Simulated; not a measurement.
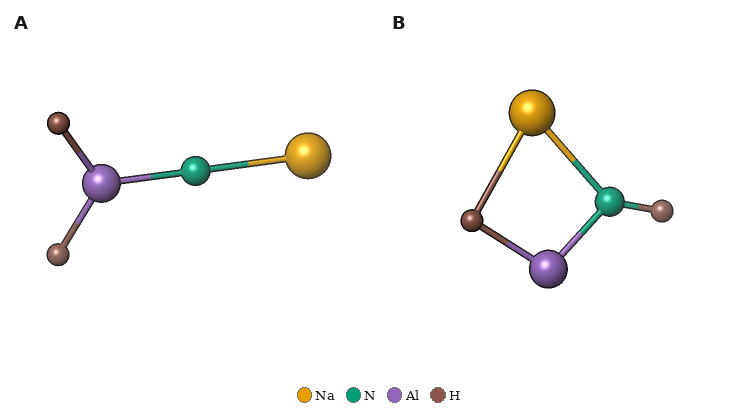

2 stationary structures of one formula. The species is neutral and a spin doublet. Geometries: PBE0-D4/def2-TZVP. Electronic energies: UHF-CCSD(T) (frozen core)/def2-TZVPP, without zero-point energy. No frequency run is at hand to confirm each as a minimum.

**Rank them by energy, lowest first.**

B is lowest (Cs); A lies 128.3 kJ/mol above it.

Cost: two timed runs behind this (CCSD(T)/def2-TZVPP; inputs of 5 atoms) took 46 s of wall time each, on 2 threads of Arm Neoverse V2. The hosts were shared, so the times are rough. The program was a development build.
